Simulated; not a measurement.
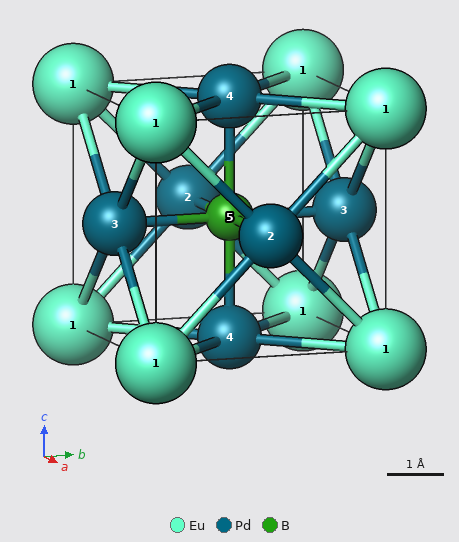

The structure (ball-and-stick view of the cell of the calculation, seen slightly off an axis; atoms are numbered from 1 in the order of the input). An atom can appear more than once, as a periodic image.

**Single-point calculation, with input and output: EuPd3B**

- system: EuPd3B (Pm-3m, 5 atoms in the cell)
- method: DFT, PBE, plane waves, PAW (unnamed code)

The structure was built on a prototype by a generator; it need not be a known phase. The run did not end well. Figures and captions count atoms from 1; the log counts them from 0 in places.

What the program printed
```
Warning: [file] the checks of this Eu dataset prove no rule for summing its radial tables, as where they were carried onto another mesh than they were made on, and Gregory's rule is taken, under which a leading mesh point left out moves its sums only by what lay on the interval it spanned. That does not make them correct, and they differ from Quantum ESPRESSO's on this file; a re-export a fraction of a mesh step off can move them. hamiltonian.pseudopotentials.radial_quadrature: simpson_from_first_knot sums it by `pw.x`'s rule; on a PAW file no value gives `pw.x`'s numbers. What more to know: hamiltonian.pseudopotentials.radial_quadrature, in the input reference
Warning: [file] the checks of this Pd dataset prove no rule for summing its radial tables, as where they were carried onto another mesh than they were made on, and Gregory's rule is taken, under which a leading mesh point left out moves its sums only by what lay on the interval it spanned. That does not make them correct, and they differ from Quantum ESPRESSO's on this file; a re-export a fraction of a mesh step off can move them. hamiltonian.pseudopotentials.radial_quadrature: simpson_from_first_knot sums it by `pw.x`'s rule; on a PAW file no value gives `pw.x`'s numbers. What more to know: hamiltonian.pseudopotentials.radial_quadrature, in the input reference
Warning: [file] the checks of this B dataset prove no rule for summing its radial tables, as where they were carried onto another mesh than they were made on, and Gregory's rule is taken, under which a leading mesh point left out moves its sums only by what lay on the interval it spanned. That does not make them correct, and they differ from Quantum ESPRESSO's on this file; a re-export a fraction of a mesh step off can move them. hamiltonian.pseudopotentials.radial_quadrature: simpson_from_first_knot sums it by `pw.x`'s rule; on a PAW file no value gives `pw.x`'s numbers. What more to know: hamiltonian.pseudopotentials.radial_quadrature, in the input reference
Warning: where an SCF of this run starts from atoms to list the orders of its open shells, Eu (site 0, from 0) starts with -6.00 μB on its 4f shell, in the place of the -2.00 μB that the deck gives it: an open f shell starts with all that it can hold by Hund's first rule. To start from spheres of the given moment, type scf.initial_density.shell_occupations: []
Warning: where an SCF of this run starts from atoms to list the orders of its open shells, Pd (site 2, from 0) starts with 1.00 μB on its 4d shell and 1.00 μB on its 5s shell, in the place of the 4.00 μB that the deck gives it: its open shells can hold no more by Hund's first rule. To start from spheres of the given moment, type scf.initial_density.shell_occupations: []
Engine: dft, aarch64-unknown-linux-gnu
Pseudopotentials: kind: paw
Pseudopotential: Eu, paw, valence charge 17, recommended cutoff 690 eV (normal), Eu.paw
Pseudopotential: Pd, paw, valence charge 18, recommended cutoff 1110 eV (normal), Pd.paw
Pseudopotential: B, paw, valence charge 3, recommended cutoff 630 eV (normal), B.paw
Functional definition: PBE
  parameter kappa = 0.804
  parameter beta = 0.06672455060314922
  exchange = pbe_x(kappa = kappa, mu = beta*pi^2/3)
  correlation = pbe_c(beta = beta)
Crystal: 5 atoms, lattice volume = 83.060 Å³
Basis set: ecut = 1110 eV, 6979 PW (Γ), exchange–correlation on 96×96×96 points (8 copies of the dense FFT grid, shifted against one another)
Bands: 51, of which v1, the nominal top of the filled ones, is band 37 counted from 1 (36 counted from 0)
Symmetry: 8 space group operations
Space group: Pmmm (ITA 47), of the structure as read, at distance tolerance 4.4e-5 Å
Magnetic group: BNS 47.249 (UNI 347), of the structure as read, at distance tolerance 4.4e-5 Å
k-points: 125 of 512
Non-local potential: Eu, projectors of the file, l = 0: 2, l = 1: 2, l = 2: 2, l = 3: 2
Non-local potential: Pd, projectors of the file, l = 0: 2, l = 1: 2, l = 2: 2
Non-local potential: B, projectors of the file, l = 0: 2, l = 1: 2
PAW form: soft (Blöchl's): semilocal exchange-correlation on the pseudo side does not see the compensation charge
PAW one-centre angular grid: Eu, 590 points (default); XC on 64 Gauss nodes
PAW one-centre angular grid: Pd, 590 points (default); XC on 134 of its mesh's 942 points in the sphere
PAW one-centre angular grid: B, 110 points (default); XC on 64 Gauss nodes
Initial density: superposition of atomic densities (chi_scale 0.1, normalization cell)
Starting moments: Σ|m| = 9.5 μB on 5 of 5 sites
Initial wavefunctions: pseudopotential atomic-orbital guess
Functional: x = pbe(κ = 0.804, μ = 0.2195149727645171), c = pbe(β = 0.06672455060314922)
SCF iter   1: F=—  HF=-29798.183933 eV  |F-HF|=—  |Δ(HF+E_count)|=         —  Δρ=5.25e-2 (↑5.25e-2 ↓5.13e-2)  dr2=3.60e0  dr2_m=1.20e0  M=-6.552 μB ∫|m|=6.776 μB  β_m=0.30  ethr=3.10e-3  ⟨swp⟩=8.0  Hψ=67133  notcnv=0  defer=182
Mixer restart at iter 1: flushing history
preconditioner: auto → Kerker (q_TF=auto, 2.676 Å⁻¹)  [metal: Δε(μ)=0.001 eV  Ē_g=9.292 eV  σ=0.050 eV  W_gap=0.01  n_scr=26 (ndim 8)  ℏωp=28.2 eV  f_vac=0.000  D(μ)=17.46/eV (n_scr^D=340)]
spin=Collinear: Kerker preconditioning applied to the charge; magnetization (m = ρ↑ − ρ↓) channel mixes plain (no charge-response kernel on spin).
SCF iter   2: F=—  HF=-29798.676559 eV  |F-HF|=—  |Δ(HF+E_count)|=   4.93e-1  Δρ=3.65e-2 (↑3.65e-2 ↓3.46e-2)  dr2=1.51e0  dr2_m=6.28e-1  M=-6.527 μB ∫|m|=6.707 μB  β_m=0.58  ethr=3.10e-3  ⟨swp⟩=3.2  Hψ=22939  notcnv=0  defer=1266
SCF iter   3: F=—  HF=-29799.558788 eV  |F-HF|=—  |Δ(HF+E_count)|=   8.82e-1  Δρ=1.05e-2 (↑7.68e-3 ↓1.05e-2)  dr2=2.02e-1  dr2_m=2.92e-2  M=-6.514 μB ∫|m|=6.682 μB  β_m=0.62  ethr=2.04e-3  ⟨swp⟩=2.8  Hψ=22715  notcnv=0  defer=1295
SCF iter   4: F=—  HF=-29799.765230 eV  |F-HF|=—  |Δ(HF+E_count)|=   2.06e-1  Δρ=5.09e-3 (↑2.76e-3 ↓5.09e-3)  dr2=4.11e-2  dr2_m=3.42e-3  M=-6.526 μB ∫|m|=6.734 μB  β_m=0.81  ethr=2.73e-4  ⟨swp⟩=3.2  Hψ=24351  notcnv=0  defer=1770
SCF iter   5: F=—  HF=-29799.874107 eV  |F-HF|=—  |Δ(HF+E_count)|=   1.09e-1  Δρ=2.92e-3 (↑1.07e-3 ↓2.92e-3)  dr2=2.45e-2  dr2_m=1.32e-3  M=-6.574 μB ∫|m|=6.821 μB  β_m=0.90  ethr=5.55e-5  ⟨swp⟩=2.3  Hψ=21799  notcnv=0  defer=1795
SCF iter   6: F=—  HF=-29799.907385 eV  |F-HF|=—  |Δ(HF+E_count)|=   3.33e-2  Δρ=2.05e-3 (↑1.49e-3 ↓2.05e-3)  dr2=6.36e-3  dr2_m=1.09e-4  M=-6.598 μB ∫|m|=6.861 μB  β_m=0.88  ethr=3.30e-5  ⟨swp⟩=3.2  Hψ=22859  notcnv=0  defer=1800
SCF iter   7: F=—  HF=-29799.902278 eV  |F-HF|=—  |Δ(HF+E_count)|=   5.11e-3  Δρ=1.13e-3 (↑4.70e-4 ↓1.13e-3)  dr2=2.90e-3  dr2_m=2.64e-4  M=-6.600 μB ∫|m|=6.858 μB  β_m=0.88  ethr=8.60e-6  ⟨swp⟩=2.4  Hψ=20934  notcnv=0  defer=1786
SCF iter   8: F=—  HF=-29799.905328 eV  |F-HF|=—  |Δ(HF+E_count)|=   3.05e-3  Δρ=3.99e-4 (↑2.11e-4 ↓3.99e-4)  dr2=3.42e-4  dr2_m=1.14e-5  M=-6.607 μB ∫|m|=6.869 μB  β_m=0.93  ethr=3.92e-6  ⟨swp⟩=2.6  Hψ=20764  notcnv=0  defer=1786
SCF iter   9: F=—  HF=-29799.905444 eV  |F-HF|=—  |Δ(HF+E_count)|=   1.15e-4  Δρ=1.33e-4 (↑1.22e-4 ↓1.33e-4)  dr2=4.68e-5  dr2_m=4.94e-8  M=-6.610 μB ∫|m|=6.872 μB  β_m=0.97  ethr=4.62e-7  ⟨swp⟩=2.1  Hψ=20354  notcnv=0  defer=1781
SCF iter  10: F=—  HF=-29799.905381 eV  |F-HF|=—  |Δ(HF+E_count)|=   6.27e-5  Δρ=9.95e-5 (↑5.37e-5 ↓9.95e-5)  dr2=1.84e-5  dr2_m=1.51e-6  M=-6.609 μB ∫|m|=6.872 μB  β_m=0.77  ethr=6.33e-8  ⟨swp⟩=2.4  Hψ=21215  notcnv=0  defer=1781
SCF iter  11: F=—  HF=-29799.905389 eV  |F-HF|=—  |Δ(HF+E_count)|=   8.00e-6  Δρ=7.44e-5 (↑1.45e-5 ↓7.44e-5)  dr2=7.97e-6  dr2_m=9.81e-7  M=-6.609 μB ∫|m|=6.871 μB  β_m=0.89  ethr=2.48e-8  ⟨swp⟩=2.0  Hψ=21032  notcnv=0  defer=1781
SCF iter  12: F=—  HF=-29799.905405 eV  |F-HF|=—  |Δ(HF+E_count)|=   1.62e-5  Δρ=2.88e-5 (↑1.03e-5 ↓2.88e-5)  dr2=1.29e-6  dr2_m=1.08e-7  M=-6.609 μB ∫|m|=6.871 μB  β_m=0.94  ethr=1.08e-8  ⟨swp⟩=2.4  Hψ=19553  notcnv=0  defer=1781
SCF iter  13: F=—  HF=-29799.905407 eV  |F-HF|=—  |Δ(HF+E_count)|=   2.08e-6  Δρ=8.12e-6 (↑3.19e-6 ↓8.12e-6)  dr2=1.73e-7  dr2_m=9.46e-9  M=-6.608 μB ∫|m|=6.870 μB  β_m=0.97  ethr=1.74e-9  ⟨swp⟩=2.5  Hψ=19620  notcnv=0  defer=1780
SCF iter  14: F=—  HF=-29799.905407 eV  |F-HF|=—  |Δ(HF+E_count)|=   1.46e-7  Δρ=1.95e-6 (↑1.26e-6 ↓1.95e-6)  dr2=8.83e-9  dr2_m=5.20e-10  M=-6.608 μB ∫|m|=6.870 μB  β_m=0.99  ethr=2.33e-10  ⟨swp⟩=2.5  Hψ=19858  notcnv=0  defer=1780
```

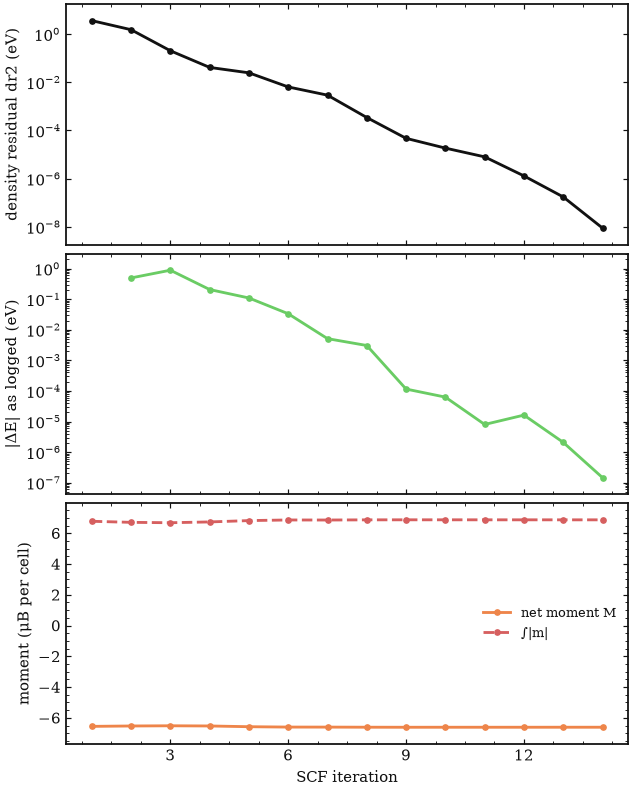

Convergence of the self-consistent field: density residual dr2, size of the energy change and magnetic moment against the SCF iteration. The run ended after 14 iterations. The net moment stays at −6.6 μB per cell.

This output came from the following input.

Input
```yaml
crystal:
  lattice:
    - [4.363123493, 0.0, 0.0]
    - [0.0, 4.363123493, 0.0]
    - [0.0, 0.0, 4.363123493]
  atoms:
    - { symbol: Eu, position: [0.0, 0.0, 0.0], spin: -2.0 }
    - { symbol: Pd, position: [0.0, 0.5, 0.5], spin: -2.0 }
    - { symbol: Pd, position: [0.5, 0.0, 0.5], spin: 4.0 }
    - { symbol: Pd, position: [0.5, 0.5, 0.0], spin: -0.5 }
    - { symbol: B, position: [0.5, 0.5, 0.5], spin: -1.0 }
kpoints:
  mp_grid: { grid: [8, 8, 8] }
hamiltonian:
  xc: pbe
  pseudopotentials: { kind: paw, source: jth }
scf:
  occupations: { method: gaussian, width: 0.05 }
  lower_state_search: light
output:
  forces: true
  eigenvalues: true
  stress: true
magnetization:
  spin_polarized: true
```

Launch command:
```bash
dft run input.yaml --threads 8 --pin off --max-ram 14336MiB --backend cpu --events-out ev --progress --plain --runs-dir out
```

Outcome

```csv
quantity,value
outcome,stopped at the time limit
space group (tolerance 0.01 Å),Pm-3m (221)
hardware,"8 threads of Arm Neoverse V1, 24 GiB of memory available, shared host"
wall time,55 s (CPU time 6.1 min)
peak memory,3 GiB
```

What went wrong

Settings chosen away from the usual ones: scf.lower_state_search set to light (from off); hamiltonian.pseudopotentials set to {"kind": "paw", "source": "jth"}; basis.ecutwfc removed. The run was cut off by its time limit, so the output is incomplete.
